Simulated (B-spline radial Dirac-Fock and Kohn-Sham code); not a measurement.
Th⁺ ([Rn] 6d3), which is not the ground configuration. Method: Thomson × f² and Klein–Nishina × S on Dirac–Fock densities, without anomalous dispersion (computed with a B-spline radial atomic code).

A figure with this caption is to be made: «Coherent and incoherent photon scattering cross sections against photon energy, computed at the marked points and joined by straight lines.» What will it show?

Coherent scattering falls from 5060 b at 1.00 keV to 28.0 b at 200 keV. Incoherent scattering is largest at 100 keV among the points computed (36.5 b), and it overtakes the coherent part between 100 keV and 200 keV.

The computed plot:

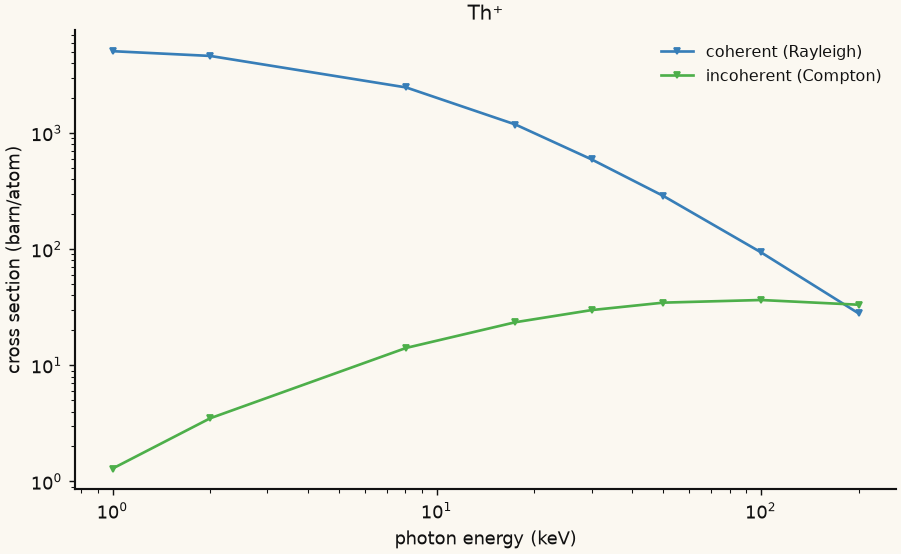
